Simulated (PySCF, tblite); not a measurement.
# ClH5OSi, a complex of two parts: infrared bands, NMR shifts and interaction energy, part 2 of 3

tblite 0.8.0 and PySCF 2.14.0. Atoms count from 0, parts from 1.

## (5) Shielding tensors: PBE0/pcSseg-1

The job: settings as JSON, then the geometry in Å.

```
{"job": {"kind": "nmr", "xc": "PBE0", "basis": "pcSseg-1"}, "charge": 0, "multiplicity": 1, "parts": [{"atoms": "0-5", "charge": 0, "multiplicity": 1}, {"atoms": "6-7", "charge": 0, "multiplicity": 1}]}
O      0.337422     1.108131     0.172518
Si     0.014595    -0.478774    -0.329702
H      0.815801     1.241482     0.994684
H     -0.756006    -0.324723    -1.588727
H      1.294711    -1.206599    -0.562584
H     -0.778227    -1.190317     0.713157
Cl    -0.677332     3.738616    -1.046082
H     -0.247019     2.603016    -0.542631
```

With the program's defaults for keys left out, this is: GIAO PBE0/pcSseg-1 NMR shielding, non-relativistic, gas phase.

Standard output:

```text
coarse grid: 7440 points
cycle   1  E = -827.4582994350  dE = -8.711e-02  |g| = 6.489e-01  |ddm| = 2.234e+00
cycle   2  E = -827.3675036661  dE =  9.080e-02  |g| = 9.644e-01  |ddm| = 1.046e+00
cycle   3  E = -827.5333106206  dE = -1.658e-01  |g| = 8.839e-02  |ddm| = 7.059e-01
cycle   4  E = -827.5350608612  dE = -1.750e-03  |g| = 2.201e-02  |ddm| = 1.020e-01
cycle   5  E = -827.5351495740  dE = -8.871e-05  |g| = 2.252e-03  |ddm| = 2.069e-02
cycle   6  E = -827.5351504088  dE = -8.348e-07  |g| = 4.256e-04  |ddm| = 2.293e-03
final grid: 61744 points
cycle   7  E = -827.5600688769  dE = -1.343e-05  |g| = 5.982e-03  |ddm| = 9.333e-03
cycle   8  E = -827.5600619231  dE =  6.954e-06  |g| = 8.493e-03  |ddm| = 8.660e-03
cycle   9  E = -827.5600741532  dE = -1.223e-05  |g| = 6.752e-04  |ddm| = 5.471e-03
cycle  10  E = -827.5600742192  dE = -6.595e-08  |g| = 9.157e-05  |ddm| = 4.926e-04
cycle  11  E = -827.5600742210  dE = -1.796e-09  |g| = 1.857e-05  |ddm| = 1.159e-04
cycle  12  E = -827.5600742211  dE = -8.731e-11  |g| = 3.747e-06  |ddm| = 2.118e-05
converged SCF energy = -827.5600742211

GIAO shielding tensors (ppm)
atom      isotropic    diamagn.    paramagn.     s11        s22        s33       span
  0 O      321.138     388.952     -67.814    285.402    306.688    371.325     85.924
  1 Si     377.840     877.248    -499.409    338.369    341.575    453.575    115.206
  2 H       30.542      30.704      -0.161     21.683     26.321     43.624     21.941
  3 H       26.254      28.061      -1.807     22.934     25.713     30.114      7.180
  4 H       26.219      28.143      -1.924     23.040     24.549     31.069      8.029
  5 H       26.230      28.395      -2.165     23.070     24.586     31.033      7.964
  6 Cl     974.680    1147.119    -172.438    879.950    892.533   1151.558    271.608
  7 H       24.772      24.742       0.030     11.677     12.724     49.913     38.236

== part 1 alone, relaxed ==
coarse grid: 5192 points
cycle   1  E = -366.8152673780  dE = -3.365e-02  |g| = 6.852e-01  |ddm| = 2.007e+00
cycle   2  E = -366.6705200044  dE =  1.447e-01  |g| = 1.106e+00  |ddm| = 1.281e+00
cycle   3  E = -366.8977565232  dE = -2.272e-01  |g| = 4.855e-02  |ddm| = 9.195e-01
cycle   4  E = -366.8982772555  dE = -5.207e-04  |g| = 7.814e-03  |ddm| = 4.758e-02
cycle   5  E = -366.8982876854  dE = -1.043e-05  |g| = 9.435e-04  |ddm| = 6.652e-03
cycle   6  E = -366.8982879333  dE = -2.479e-07  |g| = 1.410e-04  |ddm| = 1.428e-03
final grid: 44624 points
cycle   7  E = -366.9187886522  dE = -6.358e-06  |g| = 4.272e-03  |ddm| = 7.241e-03
cycle   8  E = -366.9187847535  dE =  3.899e-06  |g| = 6.340e-03  |ddm| = 6.245e-03
cycle   9  E = -366.9187915362  dE = -6.783e-06  |g| = 2.240e-04  |ddm| = 3.912e-03
cycle  10  E = -366.9187915447  dE = -8.479e-09  |g| = 3.639e-05  |ddm| = 1.809e-04
cycle  11  E = -366.9187915450  dE = -2.368e-10  |g| = 5.951e-06  |ddm| = 4.445e-05
converged SCF energy = -366.9187915450

GIAO shielding tensors (ppm)
atom      isotropic    diamagn.    paramagn.     s11        s22        s33       span
  0 O      336.164     388.033     -51.869    292.925    339.751    375.817     82.892
  1 Si     382.701     877.447    -494.746    339.210    344.535    464.358    125.148
  2 H       31.209      30.928       0.281     23.056     26.152     44.417     21.361
  3 H       26.431      28.311      -1.880     23.664     24.941     30.687      7.024
  4 H       26.276      28.552      -2.276     23.377     24.699     30.751      7.375
  5 H       26.276      28.562      -2.286     23.376     24.699     30.752      7.376

== part 2 alone, relaxed ==
coarse grid: 2248 points
cycle   1  E = -460.6123436838  dE = -4.581e-02  |g| = 1.953e-01  |ddm| = 9.740e-01
cycle   2  E = -460.6166857749  dE = -4.342e-03  |g| = 1.801e-01  |ddm| = 4.125e-01
cycle   3  E = -460.6248884288  dE = -8.203e-03  |g| = 9.700e-03  |ddm| = 1.866e-01
cycle   4  E = -460.6248975277  dE = -9.099e-06  |g| = 4.943e-04  |ddm| = 5.413e-03
final grid: 17120 points
cycle   5  E = -460.6295702123  dE = -5.585e-06  |g| = 2.578e-03  |ddm| = 4.725e-03
cycle   6  E = -460.6295704218  dE = -2.095e-07  |g| = 1.663e-03  |ddm| = 3.149e-03
cycle   7  E = -460.6295708363  dE = -4.145e-07  |g| = 1.731e-04  |ddm| = 1.626e-03
cycle   8  E = -460.6295708444  dE = -8.112e-09  |g| = 1.599e-05  |ddm| = 1.951e-04
cycle   9  E = -460.6295708445  dE = -6.918e-11  |g| = 3.530e-06  |ddm| = 1.549e-05
converged SCF energy = -460.6295708445

GIAO shielding tensors (ppm)
atom      isotropic    diamagn.    paramagn.     s11        s22        s33       span
  0 Cl     940.819    1146.300    -205.481    836.658    836.658   1149.142    312.485
  1 H       30.337      28.381       1.956     23.333     23.333     44.346     21.013
```

Run time: 7.5 s. Hardware: 1 thread of Arm Neoverse V1, shared host; peak memory 0.41 GiB.

No reference compound was run at this level, so shieldings alone are listed.

| atoms | environment | σ (ppm) |
| --- | --- | --- |
| H7 | hydrogen on a chlorine | 24.77 |
| H4 | hydrogen on a silicon bonded to O | 26.22 |
| H5 | hydrogen on a silicon bonded to O | 26.23 |
| H3 | hydrogen on a silicon bonded to O | 26.25 |
| H2 | hydrogen on an oxygen bonded to Si | 30.54 |
| O0 | oxygen bonded to Si, H | 321.1 |
| Si1 | silicon bonded to O, 3 H | 377.8 |
| Cl6 | chlorine bonded to H | 975 |

The run also stored atomic charges by several schemes (e):

| atoms | Mulliken | IAO | Hirshfeld | ESP fit |
| --- | --- | --- | --- | --- |
| O0 | -0.62 | -0.75 | -0.25 | -0.52 |
| Si1 | 0.71 | 0.84 | 0.41 | 0.55 |
| Cl6 | -0.33 | -0.29 | -0.21 | -0.27 |

ESP fit charges:

| atom | value (e) |
| --- | --- |
| O0 | -0.52 |
| Si1 | 0.55 |
| H2 | 0.40 |
| H3 | -0.06 |
| H4 | -0.12 |
| H5 | -0.12 |
| Cl6 | -0.27 |
| H7 | 0.13 |

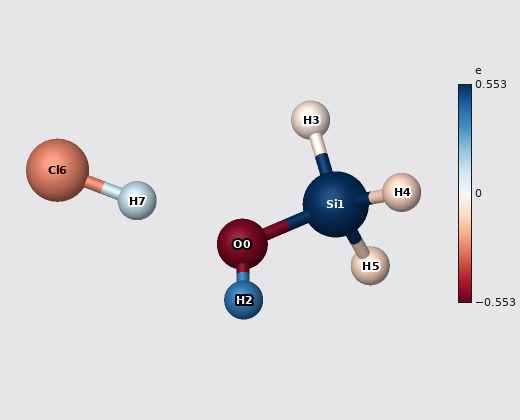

ESP fit charges, as colours on the atoms.

Mayer bond orders: O0–Si1 0.88.

Against the parts alone, each relaxed by itself:

| atom | σ alone (ppm) | σ in the cluster | shift on binding (ppm) |
| --- | --- | --- | --- |
| Cl6 | 940.82 | 974.68 | -33.86 |
| O0 | 336.16 | 321.14 | +15.03 |
| Si1 | 382.70 | 377.84 | +4.86 |
| H5 | 26.28 | 26.23 | +0.05 |
| H7 | 30.34 | 24.77 | +5.57 |
| H2 | 31.21 | 30.54 | +0.67 |
| H3 | 26.43 | 26.25 | +0.18 |
| H4 | 26.28 | 26.22 | +0.06 |

## (6) Counterpoise and decomposition: PBE0-D3(BJ)/def2-TZVPD

The job: settings as JSON, then the geometry in Å.

```
{"job": {"kind": "inter", "xc": "PBE0", "basis": "def2-TZVPD", "disp": "d3bj", "pairs": false}, "charge": 0, "multiplicity": 1, "parts": [{"atoms": "0-5", "charge": 0, "multiplicity": 1}, {"atoms": "6-7", "charge": 0, "multiplicity": 1}]}
O      0.337422     1.108131     0.172518
Si     0.014595    -0.478774    -0.329702
H      0.815801     1.241482     0.994684
H     -0.756006    -0.324723    -1.588727
H      1.294711    -1.206599    -0.562584
H     -0.778227    -1.190317     0.713157
Cl    -0.677332     3.738616    -1.046082
H     -0.247019     2.603016    -0.542631
```

With the program's defaults for keys left out, this is: PBE0-D3(BJ)/def2-TZVPD interaction energy, counterpoise and uncorrected, gas phase.

Standard output:

```text
part 1, own basis, geometry of the cluster
coarse grid: 5192 points
cycle   1  E = -366.9000220838  dE = -5.238e-02  |g| = 7.067e-01  |ddm| = 1.648e+00
cycle   2  E = -366.6999870472  dE =  2.000e-01  |g| = 1.238e+00  |ddm| = 9.372e-01
cycle   3  E = -366.9881714187  dE = -2.882e-01  |g| = 5.298e-02  |ddm| = 6.275e-01
cycle   4  E = -366.9887712110  dE = -5.998e-04  |g| = 1.078e-02  |ddm| = 4.204e-02
cycle   5  E = -366.9887893955  dE = -1.818e-05  |g| = 1.286e-03  |ddm| = 7.537e-03
cycle   6  E = -366.9887898400  dE = -4.444e-07  |g| = 2.357e-04  |ddm| = 1.564e-03
final grid: 44624 points
cycle   7  E = -366.9875839885  dE = -1.199e-05  |g| = 3.494e-03  |ddm| = 1.752e-02
cycle   8  E = -366.9875810436  dE =  2.945e-06  |g| = 5.319e-03  |ddm| = 4.135e-03
cycle   9  E = -366.9875858494  dE = -4.806e-06  |g| = 3.090e-04  |ddm| = 2.569e-03
cycle  10  E = -366.9875858643  dE = -1.483e-08  |g| = 4.240e-05  |ddm| = 1.850e-04
cycle  11  E = -366.9875858645  dE = -2.394e-10  |g| = 6.197e-06  |ddm| = 3.171e-05
converged SCF energy = -366.9875858645

part 2, own basis, geometry of the cluster
coarse grid: 2248 points
cycle   1  E = -460.6519469349  dE = -5.945e-02  |g| = 1.943e-01  |ddm| = 7.314e-01
cycle   2  E = -460.6536878695  dE = -1.741e-03  |g| = 2.015e-01  |ddm| = 3.274e-01
cycle   3  E = -460.6645753800  dE = -1.089e-02  |g| = 1.543e-02  |ddm| = 1.594e-01
cycle   4  E = -460.6645983180  dE = -2.294e-05  |g| = 2.638e-03  |ddm| = 7.473e-03
cycle   5  E = -460.6645997749  dE = -1.457e-06  |g| = 1.192e-03  |ddm| = 2.613e-03
final grid: 17120 points
cycle   6  E = -460.6652428375  dE = -4.614e-06  |g| = 2.066e-03  |ddm| = 6.856e-03
cycle   7  E = -460.6652428320  dE =  5.446e-09  |g| = 1.709e-03  |ddm| = 2.265e-03
cycle   8  E = -460.6652434216  dE = -5.895e-07  |g| = 1.684e-04  |ddm| = 1.280e-03
cycle   9  E = -460.6652434301  dE = -8.567e-09  |g| = 1.473e-05  |ddm| = 1.232e-04
cycle  10  E = -460.6652434302  dE = -4.138e-11  |g| = 5.149e-06  |ddm| = 1.192e-05
converged SCF energy = -460.6652434302

part 1, own basis, relaxed alone
coarse grid: 5192 points
cycle   1  E = -366.9025680243  dE = -4.108e-02  |g| = 7.017e-01  |ddm| = 1.658e+00
cycle   2  E = -366.7142948567  dE =  1.883e-01  |g| = 1.212e+00  |ddm| = 9.253e-01
cycle   3  E = -366.9888185211  dE = -2.745e-01  |g| = 5.296e-02  |ddm| = 6.189e-01
cycle   4  E = -366.9894193029  dE = -6.008e-04  |g| = 1.057e-02  |ddm| = 4.192e-02
cycle   5  E = -366.9894372379  dE = -1.793e-05  |g| = 1.261e-03  |ddm| = 7.470e-03
cycle   6  E = -366.9894376691  dE = -4.312e-07  |g| = 2.328e-04  |ddm| = 1.538e-03
final grid: 44624 points
cycle   7  E = -366.9884043021  dE = -1.236e-05  |g| = 3.492e-03  |ddm| = 1.496e-02
cycle   8  E = -366.9884014284  dE =  2.874e-06  |g| = 5.288e-03  |ddm| = 4.043e-03
cycle   9  E = -366.9884061642  dE = -4.736e-06  |g| = 2.992e-04  |ddm| = 2.544e-03
cycle  10  E = -366.9884061781  dE = -1.390e-08  |g| = 4.474e-05  |ddm| = 1.898e-04
cycle  11  E = -366.9884061784  dE = -2.808e-10  |g| = 6.904e-06  |ddm| = 3.650e-05
converged SCF energy = -366.9884061784

part 2, own basis, relaxed alone
coarse grid: 2248 points
cycle   1  E = -460.6537833006  dE = -4.644e-02  |g| = 1.882e-01  |ddm| = 7.411e-01
cycle   2  E = -460.6558520434  dE = -2.069e-03  |g| = 1.902e-01  |ddm| = 3.151e-01
cycle   3  E = -460.6653808734  dE = -9.529e-03  |g| = 1.506e-02  |ddm| = 1.513e-01
cycle   4  E = -460.6654029305  dE = -2.206e-05  |g| = 2.693e-03  |ddm| = 7.323e-03
cycle   5  E = -460.6654044783  dE = -1.548e-06  |g| = 1.111e-03  |ddm| = 2.553e-03
final grid: 17120 points
cycle   6  E = -460.6658903088  dE = -4.428e-06  |g| = 2.164e-03  |ddm| = 7.331e-03
cycle   7  E = -460.6658903381  dE = -2.935e-08  |g| = 1.795e-03  |ddm| = 2.512e-03
cycle   8  E = -460.6658909562  dE = -6.182e-07  |g| = 1.533e-04  |ddm| = 1.363e-03
cycle   9  E = -460.6658909631  dE = -6.896e-09  |g| = 2.145e-05  |ddm| = 1.086e-04
cycle  10  E = -460.6658909632  dE = -1.004e-10  |g| = 4.934e-06  |ddm| = 1.680e-05
converged SCF energy = -460.6658909632

cluster
final grid: 61744 points
cycle   1  E = -827.6613997828  dE = -1.239e-02  |g| = 3.263e-02  |ddm| = 3.691e-01
cycle   2  E = -827.6616271078  dE = -2.273e-04  |g| = 2.507e-02  |ddm| = 5.303e-02
cycle   3  E = -827.6617501186  dE = -1.230e-04  |g| = 8.808e-03  |ddm| = 1.980e-02
cycle   4  E = -827.6617634125  dE = -1.329e-05  |g| = 3.143e-03  |ddm| = 5.690e-03
cycle   5  E = -827.6617651079  dE = -1.695e-06  |g| = 8.424e-04  |ddm| = 2.108e-03
cycle   6  E = -827.6617652489  dE = -1.410e-07  |g| = 1.095e-04  |ddm| = 6.586e-04
cycle   7  E = -827.6617652519  dE = -2.985e-09  |g| = 1.886e-05  |ddm| = 9.887e-05
cycle   8  E = -827.6617652520  dE = -6.685e-11  |g| = 3.794e-06  |ddm| = 1.874e-05
converged SCF energy = -827.6617652520

part 1 in the basis of the cluster
final grid: 61744 points
cycle   1  E = -366.9876612531  dE = -7.656e-05  |g| = 5.366e-04  |ddm| = 1.842e-01
cycle   2  E = -366.9876613910  dE = -1.379e-07  |g| = 2.057e-04  |ddm| = 7.072e-03
cycle   3  E = -366.9876613893  dE =  1.778e-09  |g| = 2.386e-04  |ddm| = 3.740e-04
cycle   4  E = -366.9876613990  dE = -9.762e-09  |g| = 1.949e-05  |ddm| = 1.292e-04
cycle   5  E = -366.9876613991  dE = -7.458e-11  |g| = 9.502e-07  |ddm| = 1.283e-05
converged SCF energy = -366.9876613991

part 2 in the basis of the cluster
final grid: 61744 points
cycle   1  E = -460.6653890229  dE = -1.503e-04  |g| = 8.597e-04  |ddm| = 2.131e-01
cycle   2  E = -460.6653892327  dE = -2.098e-07  |g| = 3.330e-04  |ddm| = 7.266e-03
cycle   3  E = -460.6653892463  dE = -1.358e-08  |g| = 1.710e-04  |ddm| = 5.722e-04
cycle   4  E = -460.6653892531  dE = -6.851e-09  |g| = 1.977e-05  |ddm| = 1.644e-04
cycle   5  E = -460.6653892532  dE = -1.069e-10  |g| = 2.517e-06  |ddm| = 2.017e-05
converged SCF energy = -460.6653892532

Interaction energy (kcal/mol)
  counterpoise       -6.379
  uncorrected        -6.521
  dispersion part    -0.910
  deformation         0.921
  binding            -5.457

Decomposition of the uncorrected value (kcal/mol)
  electrostatic     -11.670
  Pauli              14.063
  orbital            -8.005
  dispersion         -0.910

Charge of each part in the cluster: 0.049 -0.049
```

It took 14 s on 1 thread of Arm Neoverse V1, shared host; peak memory 0.57 GiB.

Contacts at this geometry (a selection, picked against the atoms' radii; other short pairs can be missing):

| atoms | distance (Å) | kind (by distance and angle) | angle (°) |
| --- | --- | --- | --- |
| H7···O0 | 1.76 | hydrogen bond | 178 |

The decomposition goes in steps from the parts' own densities: electrostatics between them unchanged, then the rise on making their orbitals orthogonal (called Pauli here; it holds the exchange-correlation between the parts too, so it can be small or negative at long range), then orbital relaxation, then the dispersion term. Charges of the parts share the cluster's density out in proportion to the parts' own densities.

The SCF energies in the log hold no dispersion term; the tabulated energies do.

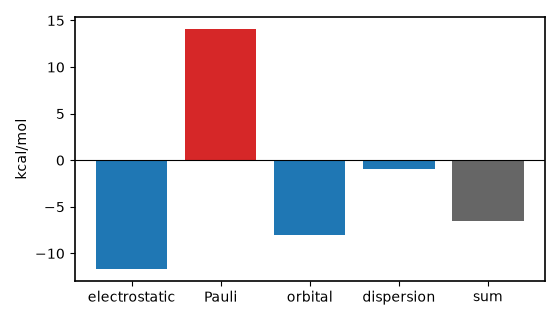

The terms of the uncorrected interaction energy.

The parts:

| part | SMILES | deformation (kcal/mol) | HOMO alone (eV) | charge in the cluster (e) |
| --- | --- | --- | --- | --- |
| 1 | O[SiH3] | 0.52 | -8.76 | 0.049 |
| 2 | Cl | 0.41 | -9.50 | -0.049 |

[end of part 2 of 3]
